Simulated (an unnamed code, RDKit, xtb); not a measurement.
# C4H11NOSi: which of the isomers drawn lies lowest?, part 2 of 2

Which of a sample of isomers of C4H11NOSi is the most stable in the gas at 298.15 K, and what are its properties? The sample is small against all isomers, and the most stable one of this formula need not be in it.

xtb, the unnamed code and PySCF; isolated molecules.

### 9 The final energy

Single points at CCSD(T)/def2-SVP + MP2/def2-TZVPP - MP2/def2-SVP on the refined geometries decide the order.

c860a, CCSD(T)/def2-SVP:

Input file input.yaml:

```yaml
basis:
  gaussian:
    orbitals: def2-SVP
crystal:
  periodic: [false, false, false]
  atoms:
    - {symbol: C, position_ang: [-1.167302, 1.203029, 0.168444]}
    - {symbol: C, position_ang: [0.158712, 1.156814, -0.578776]}
    - {symbol: C, position_ang: [0.914578, -0.149746, -0.366997]}
    - {symbol: C, position_ang: [3.552535, -2.106838, 0.956573]}
    - {symbol: "N", position_ang: [2.141213, -0.253037, -0.974801]}
    - {symbol: O, position_ang: [0.469876, -1.070194, 0.302024]}
    - {symbol: Si, position_ang: [3.092514, -1.750880, -0.822850]}
    - {symbol: H, position_ang: [-1.688838, 2.154484, -0.015393]}
    - {symbol: H, position_ang: [-1.010073, 1.093681, 1.251496]}
    - {symbol: H, position_ang: [-1.821238, 0.377209, -0.146989]}
    - {symbol: H, position_ang: [0.819414, 1.987204, -0.271193]}
    - {symbol: H, position_ang: [0.006587, 1.284818, -1.665817]}
    - {symbol: H, position_ang: [2.460588, 0.535574, -1.527895]}
    - {symbol: H, position_ang: [2.350160, -2.888420, -1.430082]}
    - {symbol: H, position_ang: [4.302684, -1.465996, -1.649988]}
    - {symbol: H, position_ang: [2.635225, -2.248539, 1.546733]}
    - {symbol: H, position_ang: [4.124041, -1.270333, 1.389032]}
    - {symbol: H, position_ang: [4.165415, -3.020128, 1.026713]}
correlation:
  method: ccsd_t
  frozen_orbitals: {C: 1, Si: 5, O: 1, H: 0, "N": 1}
```

Started as:

```sh
dft run input.yaml --threads 4 --pin off --max-ram 7830MiB --events-out events.jsonl --progress --plain --runs-dir runs
```

Output, shortened:

```text
Warning: RAYON_NUM_THREADS=4 ignored (pool sized by the plan → 4); use --threads N
Functional definition: HF
  name "HF"
[...]
1596 factors; integrals over basis functions are off by at most 1.2e-3 eV
[...]
mean field -15670.50893527 eV, -575.8805815188 hartree, gradient 1.6e-6 eV, S^2 0.000000; 0 other end points of the search recorded, 0 dependent functions left out
11 core orbitals not correlated: weight in the atoms' cores, before any rotation towards them, 1.000 or more for the frozen orbitals, at most 0.000 for the correlated occupied ones
reference -15670.50893527 eV, -575.8805815188 hartree; 21, 21 occupied and 125, 125 virtual orbitals, 1596 factors
second order -27.39235071 eV of doubles, -0.00000000 eV of singles
cycle   1  -28.44033666 eV  change    -1.0e0 eV  update   1.3e-1
[...]
cycle   9  -29.40193831 eV  change   -1.8e-5 eV  update   2.8e-5
perturbative correction -0.91517516 eV, -0.0336320667 hartree
Total energy: -15700.82604874 eV, -576.9947148890 hartree
```

Run time: 56 s. Hardware: 4 threads of Arm Neoverse V1, shared host; peak memory 1.6 GiB.

### 10 c860a at MP2/def2-TZVPP

input.yaml: that of step 9 with these lines changed.

```diff
@@ -1,4 +1,3 @@
 basis:
-  gaussian:
-    orbitals: def2-SVP
+  gaussian: {orbitals: def2-TZVPP}
 crystal:
@@ -10,3 +9,3 @@
     - {symbol: C, position_ang: [3.552535, -2.106838, 0.956573]}
-    - {symbol: "N", position_ang: [2.141213, -0.253037, -0.974801]}
+    - {symbol: N, position_ang: [2.141213, -0.253037, -0.974801]}
     - {symbol: O, position_ang: [0.469876, -1.070194, 0.302024]}
@@ -24,4 +23,3 @@
     - {symbol: H, position_ang: [4.165415, -3.020128, 1.026713]}
-correlation:
-  method: ccsd_t
-  frozen_orbitals: {C: 1, Si: 5, O: 1, H: 0, "N": 1}
+total_charge: 0
+correlation: {method: mp2, frozen_orbitals: {C: 1, Si: 5, O: 1, H: 0, "N": 1}}
```

Started as:

```sh
dft run input.yaml --threads 4 --pin off --max-ram 7830MiB --events-out events.jsonl --progress --plain --runs-dir runs
```

Output:

```text
Warning: RAYON_NUM_THREADS=4 ignored (pool sized by the plan → 4); use --threads N
[... 2 set-up lines as earlier in the session ...]
  exchange = exact_x
  correlation = 0
2233 factors; integrals over basis functions are off by at most 1.2e-3 eV
mean field evaluation 1: about -15675.4436 eV, gradient 5.2e1 eV
mean field evaluation 2: about -15675.7880 eV, gradient 5.2e1 eV
mean field evaluation 4: about -15682.1015 eV, gradient 6.8e0 eV
mean field evaluation 8: about -15682.2372 eV, gradient 5.0e-1 eV
mean field evaluation 16: about -15682.2389 eV, gradient 1.6e-6 eV
mean field -15682.23892326 eV, -576.3116506266 hartree, gradient 1.6e-6 eV, S^2 0.000000; 0 other end points of the search recorded, 0 dependent functions left out
11 core orbitals not correlated: weight in the atoms' cores, before any rotation towards them, 1.000 or more for the frozen orbitals, at most 0.000 for the correlated occupied ones
reference -15682.23892326 eV, -576.3116506266 hartree; 21, 21 occupied and 350, 350 virtual orbitals, 2233 factors
second order -33.90858766 eV of doubles, -0.00000000 eV of singles
Total energy: -15716.14751092 eV, -577.5577682389 hartree
```

Wall time 14 s (4 threads of Arm Neoverse V1, shared host); peak memory 1.4 GiB.

### 11 c539c at CCSD(T)/def2-SVP

Input file input.yaml:

```yaml
crystal:
  periodic: [false, false, false]
  atoms:
    - {symbol: C, position_ang: [-1.081573, -0.442631, -1.214299]}
    - {symbol: C, position_ang: [-0.725480, -0.238124, 0.062467]}
    - {symbol: C, position_ang: [2.663344, -1.170005, -0.153152]}
    - {symbol: C, position_ang: [3.865188, -1.893487, 0.425538]}
    - {symbol: N, position_ang: [1.193121, 1.759946, -0.756319]}
    - {symbol: O, position_ang: [2.125036, -0.298080, 0.826684]}
    - {symbol: Si, position_ang: [0.814946, 0.701179, 0.563649]}
    - {symbol: H, position_ang: [-1.972818, -1.017291, -1.492680]}
    - {symbol: H, position_ang: [-0.487746, -0.038965, -2.042448]}
    - {symbol: H, position_ang: [-1.355221, -0.675474, 0.849385]}
    - {symbol: H, position_ang: [0.614096, 1.336431, 1.894441]}
    - {symbol: H, position_ang: [0.448119, 2.261354, -1.230246]}
    - {symbol: H, position_ang: [2.038881, 2.321996, -0.722013]}
    - {symbol: H, position_ang: [2.953448, -0.596963, -1.053725]}
    - {symbol: H, position_ang: [1.895645, -1.899616, -0.475935]}
    - {symbol: H, position_ang: [4.637615, -1.171557, 0.733436]}
    - {symbol: H, position_ang: [4.302506, -2.579839, -0.317203]}
    - {symbol: H, position_ang: [3.572512, -2.476589, 1.312474]}
basis:
  gaussian: {orbitals: def2-SVP}
correlation: {method: ccsd_t, frozen_orbitals: {C: 1, Si: 5, O: 1, H: 0, "N": 1}}
```

Started as:

```sh
dft run input.yaml --threads 4 --pin off --max-ram 7830MiB --events-out events.jsonl --progress --plain --runs-dir runs
```

Output, shortened:

```text
Warning: RAYON_NUM_THREADS=4 ignored (pool sized by the plan → 4); use --threads N
[... 2 set-up lines as earlier in the session ...]
[...]
1595 factors; integrals over basis functions are off by at most 1.2e-3 eV
[...]
mean field -15670.17535548 eV, -575.8683226876 hartree, gradient 2.8e-6 eV, S^2 0.000000; 0 other end points of the search recorded, 0 dependent functions left out; unrestricted orbitals would lower it
11 core orbitals not correlated: weight in the atoms' cores, before any rotation towards them, 1.000 or more for the frozen orbitals, at most 0.000 for the correlated occupied ones
reference -15670.17535548 eV, -575.8683226876 hartree; 21, 21 occupied and 125, 125 virtual orbitals, 1595 factors
second order -27.24645282 eV of doubles, -0.00000000 eV of singles
cycle   1  -28.42992738 eV  change    -1.2e0 eV  update   1.2e-1
[...]
cycle   9  -29.34030370 eV  change    1.5e-6 eV  update   3.7e-5
perturbative correction -0.87370856 eV, -0.0321081973 hartree
Total energy: -15700.38936774 eV, -576.9786671584 hartree
```

It took 55 s on 4 threads of Arm Neoverse V1, shared host; peak memory 1.6 GiB.

For c539c the log finds that unrestricted Hartree-Fock orbitals lie lower, a sign to watch the closed-shell reference there.

### 12 The ranking

Energies in kcal/mol from c860a; G adds the thermal terms to the CCSD(T)/def2-SVP + MP2/def2-TZVPP - MP2/def2-SVP energy. The columns left of the relaxed level are at the tight-binding geometries.

```csv
label,SMILES,spin,GFN2-xTB,HF/STO-3G,r2SCAN-D4/def2-SVP,B3LYP-D3(BJ)/def2-SVP,HF/def2-SVP,MP2/def2-SVP,CCSD(T)/def2-SVP + MP2/def2-TZVPP - MP2/def2-SVP,G,share at equilibrium,T1
c860a,CCC(=O)N[SiH2]C,singlet,0.0,0.0,0.0,0.0,0.0,0.0,0.0,0.0,77.3 %,0.013
c539c,C=C[Si@H](N)OCC,singlet,13.5,24.4,14.3,10.5,7.7,11.1,0.0,0.7,22.7 %,0.011
c338a,O[Si@@H]1CCCNC1,singlet,1.4,-4.7,13.0,12.4,17.0,11.4,4.6,10.4,< 0.1 %,0.010
```

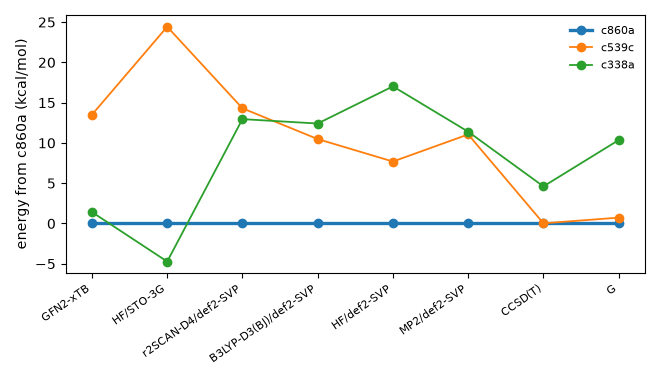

The finalists at each level, measured from c860a.

Lowest found: c860a, `CCC(=O)N[SiH2]C`, a singlet. Some bond lengths: C1–C2 1.523 Å, C2–C3 1.524 Å, C3–N5 1.373 Å, C3–O6 1.222 Å, C4–Si7 1.872 Å, N5–Si7 1.781 Å, C1–H8 1.100 Å, C1–H9 1.100 Å, C1–H10 1.100 Å, C2–H11 1.105 Å, C2–H12 1.105 Å, N5–H13 1.015 Å, Si7–H14 1.488 Å, Si7–H15 1.493 Å, C4–H16 1.100 Å, C4–H17 1.102 Å. Some angles: C1–C2–C3 112.9°, C2–C3–N5 116.5°, C2–C3–O6 122.8°, N5–C3–O6 120.7°, C3–N5–Si7 120.2°, C4–Si7–N5 111.9°, C1–C2–H11 111.2°, C1–C2–H12 111.1°, C3–C2–H11 108.0°, C3–C2–H12 107.7°.

```xyz
18

C    -1.1673    1.2030    0.1684
C     0.1587    1.1568   -0.5788
C     0.9146   -0.1497   -0.3670
C     3.5525   -2.1068    0.9566
N     2.1412   -0.2530   -0.9748
O     0.4699   -1.0702    0.3020
Si    3.0925   -1.7509   -0.8228
H    -1.6888    2.1545   -0.0154
H    -1.0101    1.0937    1.2515
H    -1.8212    0.3772   -0.1470
H     0.8194    1.9872   -0.2712
H     0.0066    1.2848   -1.6658
H     2.4606    0.5356   -1.5279
H     2.3502   -2.8884   -1.4301
H     4.3027   -1.4660   -1.6500
H     2.6352   -2.2485    1.5467
H     4.1240   -1.2703    1.3890
H     4.1654   -3.0201    1.0267
```

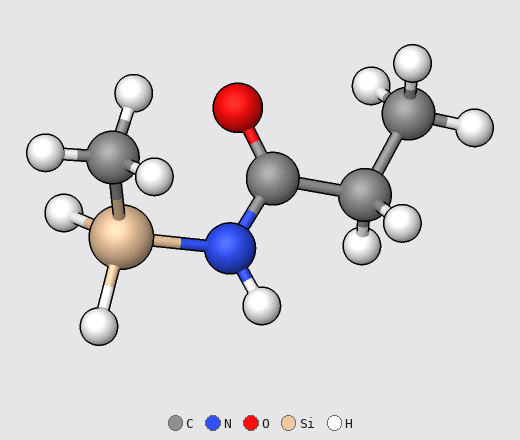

The lowest structure found, seen from a chosen angle (carbon grey, nitrogen blue, oxygen red, silicon light orange, hydrogen white).

### 13 Summary of results

This closing draws on all 2 parts.

```
                                 quantity                                                                     value
                   lowest structure found                                                  CCC(=O)N[SiH2]C, singlet
                            next finalist                        C=C[Si@H](N)OCC, singlet, 0.7 kcal/mol higher in G
share at equilibrium, among the finalists                                                                    77.3 %
                                   funnel  43 starts, 43 minima at GFN2-xTB, 19 screening runs, 3 relaxed, 3 ranked
```

What this shows: `CCC(=O)N[SiH2]C` comes out lowest. Its margin of 0.7 kcal/mol is inside the likely error of CCSD(T)/def2-SVP + MP2/def2-TZVPP - MP2/def2-SVP with harmonic terms (about 1.5 kcal/mol), so the order of the first two is not settled. r2SCAN-D4/def2-SVP, B3LYP-D3(BJ)/def2-SVP, HF/def2-SVP and MP2/def2-SVP already put its bonding pattern lowest among the structures in one piece; GFN2-xTB favours the singlet C=N[SiH2]OC(C)C (c970a, not a finalist); HF/STO-3G favours the singlet NC[Si@@H]1CCCO1 (c249b, not a finalist). 15 minima inside the window were never screened. The search is not exhaustive (a finite list of starts, one conformer a finalist), so a lower isomer can't be ruled out. Only 14 drawn patterns were tried, so whole families of isomers are missing, and the result ranks this sample alone.
